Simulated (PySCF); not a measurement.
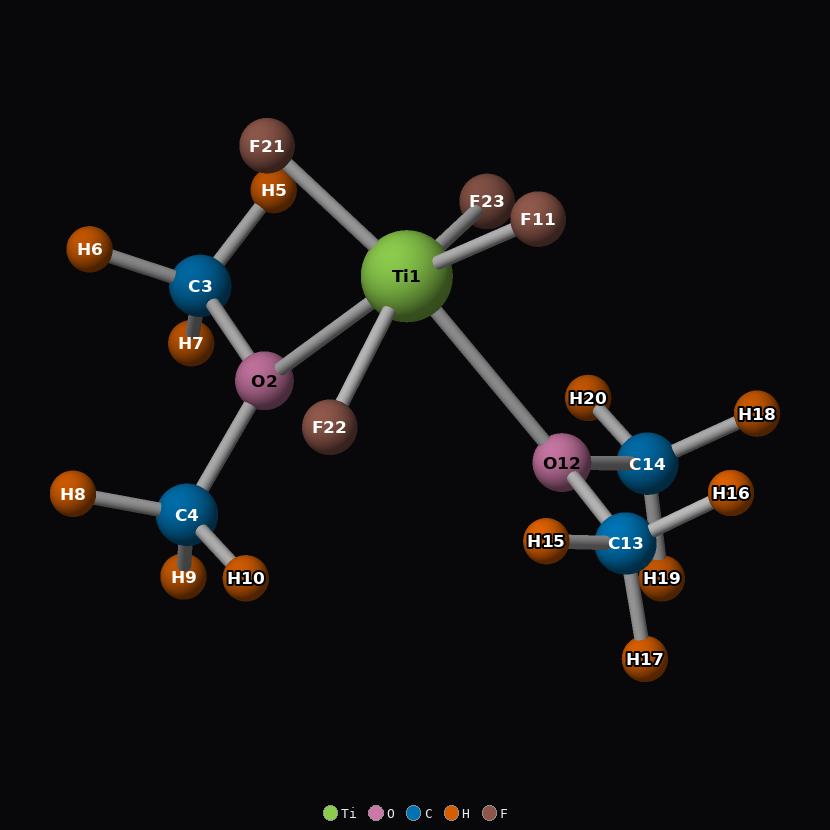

The species is neutral and a spin singlet. The geometry was computed by an optimisation with PBE0-D3(BJ)/def2-SVP. No frequency run is at hand to confirm it as a minimum. Level of theory: delta-SCF UKS SCAN, pcX-2 on the ionised atom (unc-x2c-TZVPall on a metal), pcseg-1 elsewhere, spin-free X2C (PySCF 2.14.0).

Give the core-electron binding energies (to vacuum; p and d levels without spin–orbit splitting) of Ti1 2p, O2 1s, C3 1s, F11 1s, F22 1s.

| atom | level | binding energy (eV) |
| --- | --- | --- |
| Ti1 | 2p | 466.6 |
| O2 | 1s | 539.6 |
| C3 | 1s | 292.6 |
| F11 | 1s | 690.8 |
| F22 | 1s | 690.4 |

The PySCF run behind this (23 atoms in its input) took 2.1 min on 2 threads of Intel Xeon Platinum 8259CL, with a peak memory of 1.6 GiB. The host was shared with other jobs.
